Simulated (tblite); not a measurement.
# Geometry relaxation, with input and output: C₆H₁₁AlOS (part 1 of 3)

The run: geometry relaxation of C₆H₁₁AlOS. Method and program: GFN2-xTB geometry optimisation, gas phase (tblite 0.8.0).

It belongs to a series of runs on one base structure; here: H on C replaced by 2-furyl.

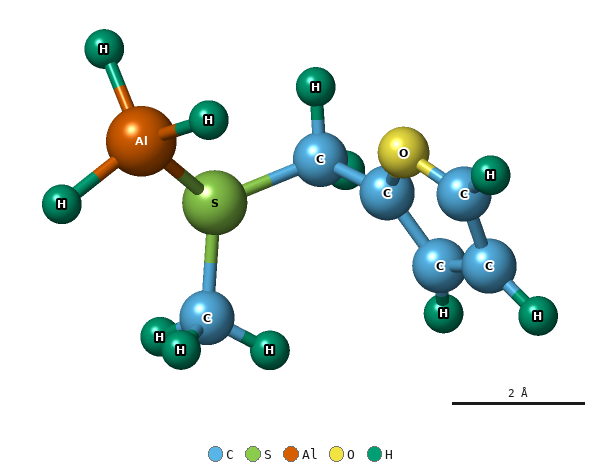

The structure as given in the input (ball-and-stick view, seen at a tilt). Sticks mark near contacts.

Input file
```
{"job": {"kind": "relax", "xc": "GFN2-xTB", "basis": "xTB"}, "charge": 0, "multiplicity": 1}
C     -1.972200     0.081500     1.339400
S     -1.609900    -0.534000    -0.255400
Al    -2.004800     0.842600    -1.908100
C     -0.112400    -1.432500    -0.388100
C      1.086400    -0.633600    -0.003600
C      1.664900    -0.491500     1.223900
C      2.745300     0.362700     1.021900
C      2.769400     0.696200    -0.308700
O      1.763000     0.071000    -0.873600
H     -2.104900     1.184500     1.392800
H     -2.938700    -0.354400     1.704700
H     -1.227200    -0.207200     2.106900
H     -0.619700     1.513600    -2.348100
H     -2.531500    -0.039700    -3.139300
H     -3.099000     1.943200    -1.477600
H      0.003600    -1.718500    -1.453800
H     -0.110200    -2.372300     0.188100
H      1.363400    -0.947600     2.165900
H      3.429300     0.690700     1.805400
H      3.500200     1.356000    -0.795800
```

The first line tells a small driver script what to run in tblite; the rest is the geometry in Å.

Run on 1 CPU thread, shared host.

Command:
```bash
OMP_NUM_THREADS=1 python <driver script> task.json out
```

Output
```
step      E/eV     max force
  0    -729.06032    3.926
  1    -729.61358    2.821
  2    -729.88913    1.549
  3    -730.02066    0.762
  4    -730.07173    0.609
  5    -730.09799    0.417
  6    -730.11837    0.315
  7    -730.12948    0.260
  8    -730.13974    0.245
  9    -730.14845    0.281
 10    -730.15758    0.301
 11    -730.16643    0.248
 12    -730.17511    0.275
 13    -730.18458    0.277
 14    -730.19293    0.263
 15    -730.19831    0.207
 16    -730.20192    0.161
 17    -730.20550    0.143
 18    -730.20959    0.165
 19    -730.21352    0.154
 20    -730.21662    0.169
 21    -730.21939    0.174
 22    -730.22249    0.161
 23    -730.22587    0.170
 24    -730.22906    0.132
 25    -730.23192    0.123
 26    -730.23471    0.126
 27    -730.23789    0.137
 28    -730.24152    0.177
 29    -730.24517    0.205
 30    -730.24873    0.175
 31    -730.25249    0.180
 32    -730.25669    0.197
 33    -730.26151    0.243
 34    -730.26706    0.276
 35    -730.27315    0.241
 36    -730.27921    0.206
 37    -730.28506    0.249
 38    -730.29165    0.305
 39    -730.29969    0.307
 40    -730.30806    0.225
 41    -730.31522    0.226
 42    -730.32065    0.208
 43    -730.32470    0.160
 44    -730.32844    0.212
 45    -730.33201    0.137
 46    -730.33578    0.129
 47    -730.33783    0.133
 48    -730.34185    0.140
 49    -730.34491    0.116
 50    -730.34741    0.109
 51    -730.34921    0.109
 52    -730.35107    0.114
 53    -730.35367    0.118
 54    -730.35690    0.118
 55    -730.35977    0.111
 56    -730.36205    0.091
 57    -730.36406    0.104
 58    -730.36633    0.118
 59    -730.36887    0.121
 60    -730.37102    0.104
 61    -730.37244    0.092
 62    -730.37347    0.087
 63    -730.37466    0.086
 64    -730.37668    0.158
 65    -730.37994    0.209
 66    -730.38457    0.204
 67    -730.38913    0.127
 68    -730.39203    0.089
 69    -730.39368    0.096
 70    -730.39508    0.090
 71    -730.39664    0.097
 72    -730.39812    0.100
 73    -730.39940    0.073
 74    -730.40037    0.065
 75    -730.40107    0.059
 76    -730.40184    0.048
 77    -730.40245    0.050
 78    -730.40306    0.054
 79    -730.40369    0.056
 80    -730.40431    0.056
 81    -730.40483    0.052
 82    -730.40530    0.052
 83    -730.40592    0.064
 84    -730.40685    0.084
 85    -730.40812    0.083
 86    -730.40955    0.087
 87    -730.41105    0.125
 88    -730.41294    0.151
 89    -730.41598    0.163
 90    -730.42138    0.191
 91    -730.43053    0.284
 92    -730.44274    0.423
 93    -730.46048    0.395
 94    -730.46073    0.449
 95    -730.48153    0.240
 96    -730.48784    0.168
 97    -730.49394    0.145
 98    -730.49745    0.132
 99    -730.50032    0.119
100    -730.50389    0.100
101    -730.50676    0.110
102    -730.50941    0.107
103    -730.51161    0.120
104    -730.51376    0.111
105    -730.51682    0.137
106    -730.51966    0.109
107    -730.52184    0.092
108    -730.52374    0.096
109    -730.52591    0.098
110    -730.52864    0.129
111    -730.53187    0.106
112    -730.53538    0.121
113    -730.53880    0.112
114    -730.54176    0.138
115    -730.54388    0.096
116    -730.54523    0.079
117    -730.54628    0.073
118    -730.54724    0.078
119    -730.54801    0.062
120    -730.54847    0.045
121    -730.54877    0.033
122    -730.54906    0.038
123    -730.54939    0.051
124    -730.54977    0.064
125    -730.55023    0.054
126    -730.55076    0.044
127    -730.55132    0.048
128    -730.55192    0.054
129    -730.55256    0.062
130    -730.55321    0.047
131    -730.55387    0.061
132    -730.55465    0.062
133    -730.55568    0.079
134    -730.55701    0.095
135    -730.55847    0.086
136    -730.55972    0.080
137    -730.56065    0.061
138    -730.56127    0.084
139    -730.56215    0.072
140    -730.56333    0.058
141    -730.56535    0.079
142    -730.56764    0.148
143    -730.57091    0.170
144    -730.57549    0.131
145    -730.57756    0.343
146    -730.58014    0.320
147    -730.58695    0.233
148    -730.59160    0.139
149    -730.59655    0.142
150    -730.60391    0.150
151    -730.60650    0.170
152    -730.60864    0.130
153    -730.61143    0.131
154    -730.61354    0.148
155    -730.61510    0.143
156    -730.61656    0.085
157    -730.61768    0.111
158    -730.61852    0.091
159    -730.61920    0.097
160    -730.61968    0.045
161    -730.61998    0.043
162    -730.62023    0.069
163    -730.62049    0.045
164    -730.62078    0.048
165    -730.62111    0.032
166    -730.62137    0.038
167    -730.62163    0.031
168    -730.62192    0.033
169    -730.62215    0.034
170    -730.62230    0.025
171    -730.62242    0.024
172    -730.62253    0.027
173    -730.62265    0.044
174    -730.62279    0.038
175    -730.62301    0.025
176    -730.62315    0.024
177    -730.62327    0.026
178    -730.62337    0.030
179    -730.62347    0.024
180    -730.62355    0.018
181    -730.62363    0.018
182    -730.62372    0.019
183    -730.62381    0.019
184    -730.62390    0.017
185    -730.62399    0.017
186    -730.62407    0.019
187    -730.62414    0.020
188    -730.62422    0.020
189    -730.62429    0.021
190    -730.62438    0.021
191    -730.62448    0.021
192    -730.62457    0.019
193    -730.62465    0.018
194    -730.62472    0.021
195    -730.62483    0.024
196    -730.62501    0.032
197    -730.62534    0.049
198    -730.62580    0.062
199    -730.62637    0.065
200    -730.62691    0.091
201    -730.62722    0.070
202    -730.62784    0.051
203    -730.62827    0.063
204    -730.62864    0.056
205    -730.62894    0.049
206    -730.62917    0.027
207    -730.62931    0.033
208    -730.62937    0.028
209    -730.62946    0.021
210    -730.62953    0.021
211    -730.62957    0.024
212    -730.62960    0.014
213    -730.62963    0.011
214    -730.62965    0.009
```

Trajectory as extended XYZ (Å, eV, eV/Å), 24 of the 215 frames kept, from step=0 to step=214
```
20
Properties=species:S:1:pos:R:3:forces:R:3 step=0 energy=-729.06032
C    -1.9722    0.0815    1.3394   -0.6510   0.5130   2.9160
S    -1.6099   -0.5340   -0.2554   -1.7420  -0.9180  -0.5140
Al   -2.0048    0.8426   -1.9081   -0.4340   2.4180  -3.0630
C    -0.1124   -1.4325   -0.3881    2.2840  -1.0280  -0.2100
C     1.0864   -0.6336   -0.0036   -0.4260  -0.7560   1.0010
C     1.6649   -0.4915    1.2239   -0.4120  -0.4910   1.0050
C     2.7453    0.3627    1.0219    1.3030   0.8030   0.8900
C     2.7694    0.6962   -0.3087    0.9730   0.3810   1.4590
O     1.7630    0.0710   -0.8736   -0.3160   0.5080  -2.9310
H    -2.1049    1.1845    1.3928    0.2840  -0.6270  -0.4040
H    -2.9387   -0.3544    1.7047    0.6650   0.1990  -0.4900
H    -1.2272   -0.2072    2.1069   -0.1220   0.1650  -0.5970
H    -0.6197    1.5136   -2.3481    0.0090  -0.2970   0.5140
H    -2.5315   -0.0397   -3.1393    0.0920  -0.3900   0.6460
H    -3.0990    1.9432   -1.4776    0.2480  -0.5550   0.5610
H     0.0036   -1.7185   -1.4538   -0.3790   0.3030   0.3170
H    -0.1102   -2.3723    0.1881   -0.2960   0.3300   0.0130
H     1.3634   -0.9476    2.1659    0.1370   0.2160  -0.5210
H     3.4293    0.6907    1.8054   -0.2970  -0.1100  -0.4970
H     3.5002    1.3560   -0.7958   -0.9200  -0.6650  -0.0950
20
Properties=species:S:1:pos:R:3:forces:R:3 step=9 energy=-730.14845
C    -1.9842    0.0673    1.3888    0.0360  -0.0160  -0.1040
S    -1.7438   -0.6100   -0.3016   -0.1370   0.0240  -0.0150
Al   -2.0302    1.0165   -2.1412    0.0740  -0.0290   0.0660
C    -0.0814   -1.4375   -0.3904    0.1790   0.0330   0.0370
C     1.0905   -0.6395    0.0218    0.0370   0.1340  -0.0470
C     1.6763   -0.4898    1.2485   -0.0060   0.0740   0.0670
C     2.7753    0.3844    1.0686   -0.0520  -0.0440  -0.0990
C     2.7810    0.6992   -0.2574   -0.0860  -0.0950  -0.0110
O     1.7733    0.0810   -0.8942   -0.0550   0.0850   0.0330
H    -2.0589    1.1459    1.3427    0.0480   0.1340  -0.1340
H    -2.9237   -0.3422    1.7383   -0.0740  -0.0690   0.0340
H    -1.1881   -0.2148    2.0613    0.2210  -0.1420  -0.1000
H    -0.5485    1.5215   -2.2908   -0.1000  -0.0140   0.0460
H    -2.5416   -0.1231   -3.1053    0.0480   0.0550   0.0510
H    -3.0943    1.9055   -1.3811    0.1070  -0.0930   0.0050
H    -0.0202   -1.6943   -1.4487   -0.0080   0.0470   0.0050
H    -0.1423   -2.3450    0.2063   -0.1350   0.0010   0.0530
H     1.3603   -0.9553    2.1586    0.0220  -0.0060   0.0760
H     3.4631    0.7202    1.8177   -0.0280  -0.0030  -0.0160
H     3.4322    1.3209   -0.8449   -0.0910  -0.0770   0.0520
20
Properties=species:S:1:pos:R:3:forces:R:3 step=19 energy=-730.21352
C    -1.9402    0.0540    1.3216    0.0190  -0.0120  -0.0580
S    -1.8234   -0.6639   -0.3467    0.0960  -0.0350   0.0130
Al   -1.9958    1.0001   -2.1118    0.0140   0.0340   0.0290
C    -0.1253   -1.4189   -0.3745    0.0410   0.0110   0.0070
C     1.0214   -0.5965    0.0632    0.0580   0.0150  -0.0460
C     1.6456   -0.4677    1.2757   -0.0400   0.0660   0.0290
C     2.7550    0.3862    1.0669   -0.0270  -0.0160  -0.0130
C     2.7331    0.7040   -0.2568   -0.0240  -0.0490  -0.0210
O     1.6975    0.1116   -0.8674   -0.0330   0.0760   0.0210
H    -1.9810    1.1340    1.2617    0.0530   0.1280  -0.0670
H    -2.8547   -0.3236    1.7587   -0.0980  -0.0450   0.0870
H    -1.0830   -0.2704    1.8935    0.1060   0.0050   0.0720
H    -0.5374    1.5339   -2.2346    0.0380  -0.0050   0.0280
H    -2.4947   -0.1163   -3.0925    0.0170  -0.0010  -0.0790
H    -3.0385    1.8536   -1.3113   -0.0360   0.0260   0.0340
H    -0.0046   -1.6699   -1.4275   -0.0140  -0.0920  -0.0120
H    -0.2132   -2.3145    0.2368    0.0360  -0.0480  -0.0310
H     1.3716   -0.9350    2.1995   -0.0520  -0.0020   0.0140
H     3.4659    0.7119    1.7999   -0.0370  -0.0310  -0.0340
H     3.3967    1.2982   -0.8574   -0.1170  -0.0240   0.0270
20
Properties=species:S:1:pos:R:3:forces:R:3 step=28 energy=-730.24152
C    -1.8804    0.0636    1.2943    0.0220   0.0020  -0.0920
S    -1.8327   -0.7180   -0.3456    0.0260  -0.1620  -0.0660
Al   -1.9725    1.0054   -2.0808    0.0400   0.0140   0.0570
C    -0.1321   -1.4635   -0.3776   -0.0270   0.0480   0.0460
C     0.9683   -0.5874    0.0710    0.1240  -0.0870  -0.0600
C     1.5918   -0.4529    1.2842    0.0400  -0.0110  -0.0120
C     2.7072    0.3915    1.0660   -0.0250   0.0250  -0.0290
C     2.6691    0.7194   -0.2554   -0.0180  -0.0230  -0.0330
O     1.6266    0.1343   -0.8574    0.0290  -0.0150  -0.0280
H    -1.8993    1.1396    1.1686   -0.0100   0.1220   0.0240
H    -2.7807   -0.2816    1.7877   -0.0620   0.0220   0.0410
H    -1.0030   -0.2447    1.8455    0.0710   0.0140   0.0630
H    -0.5074    1.5330   -2.1567    0.0030   0.0240   0.0510
H    -2.4281   -0.0589   -3.1403   -0.0210   0.0150  -0.0130
H    -3.0270    1.8329   -1.2499    0.0090  -0.0310  -0.0230
H     0.0095   -1.7391   -1.4234   -0.0280   0.0310   0.0360
H    -0.1867   -2.3559    0.2439   -0.0430   0.0010  -0.0030
H     1.3110   -0.9096    2.2125    0.0130  -0.0300  -0.0270
H     3.4489    0.6845    1.7823   -0.1000   0.0350  -0.0040
H     3.3124    1.3183   -0.8718   -0.0410   0.0060   0.0730
20
Properties=species:S:1:pos:R:3:forces:R:3 step=37 energy=-730.28506
C    -1.7927    0.1158    1.2373    0.0560   0.0280  -0.0630
S    -1.8536   -0.8453   -0.2967    0.0800   0.0590  -0.2280
Al   -1.9020    0.9866   -1.9923   -0.0270   0.0820   0.0410
C    -0.1345   -1.5664   -0.3776   -0.0800   0.0440  -0.0040
C     0.9600   -0.6724    0.0335    0.0360  -0.0410   0.0020
C     1.5476   -0.4900    1.2566    0.0260   0.0000   0.0240
C     2.6084    0.4219    1.0530   -0.0230   0.0440   0.0160
C     2.5753    0.7381   -0.2715   -0.0310   0.0120   0.0130
O     1.5903    0.0762   -0.8924   -0.0070   0.0250   0.0410
H    -1.7820    1.1747    0.9952   -0.0580   0.1190  -0.0350
H    -2.6692   -0.1393    1.8197   -0.0760   0.0260   0.0210
H    -0.8906   -0.1476    1.7717    0.0680  -0.0330   0.0910
H    -0.4435    1.5707   -1.9234   -0.1220  -0.0960   0.0580
H    -2.3411    0.0787   -3.1997    0.1000  -0.0310   0.1000
H    -3.0065    1.7544   -1.1728    0.0070  -0.0260   0.0160
H    -0.0130   -1.8413   -1.4240   -0.0610  -0.0850   0.0090
H    -0.1818   -2.4423    0.2674    0.0580  -0.0420  -0.0830
H     1.2584   -0.9510    2.1797    0.0830  -0.0530   0.0090
H     3.3026    0.7705    1.7898   -0.0400   0.0580  -0.0170
H     3.1629    1.4187   -0.8568    0.0110  -0.0920  -0.0120
20
Properties=species:S:1:pos:R:3:forces:R:3 step=47 energy=-730.33783
C    -1.6942    0.1993    1.1427    0.0440   0.0280   0.0750
S    -1.8261   -0.8848   -0.2929    0.0180  -0.0760  -0.1080
Al   -1.8638    1.0026   -1.8777   -0.0190   0.0060   0.0460
C    -0.1295   -1.6759   -0.3946   -0.0390   0.0140   0.0100
C     0.9718   -0.7848    0.0034   -0.0230  -0.0500   0.0190
C     1.5199   -0.5448    1.2384   -0.0170  -0.0060  -0.0060
C     2.4854    0.4702    1.0484    0.0150  -0.0160   0.0040
C     2.4539    0.7662   -0.2801    0.0430  -0.0310   0.0010
O     1.5485    0.0140   -0.9143   -0.0160  -0.0510   0.0050
H    -1.6783    1.2362    0.8039    0.0380   0.0630  -0.0180
H    -2.5550    0.0307    1.7790   -0.1060  -0.0280  -0.0200
H    -0.7862   -0.0379    1.6847    0.0610   0.0170   0.0170
H    -0.4381    1.5704   -1.6083   -0.0110   0.0740   0.0430
H    -2.1640    0.1768   -3.1693    0.0340  -0.0570   0.0130
H    -3.0266    1.6742   -1.0652   -0.0950   0.0300  -0.0440
H    -0.0568   -1.9780   -1.4393    0.0510   0.0310   0.0540
H    -0.1839   -2.5476    0.2557    0.0070   0.0160  -0.0290
H     1.2876   -1.0517    2.1552    0.0120   0.0260  -0.0360
H     3.1055    0.9201    1.7956    0.0180  -0.0240   0.0040
H     3.0247    1.4554   -0.8683   -0.0140   0.0370  -0.0300
```

Run time: the GFN2-xTB geometry optimisation behind this (20 atoms in its input) needed 2.1 s of wall time on one thread of Arm Neoverse V1, with a peak memory of 0.18 GiB. The machine was shared, so the time is rough.
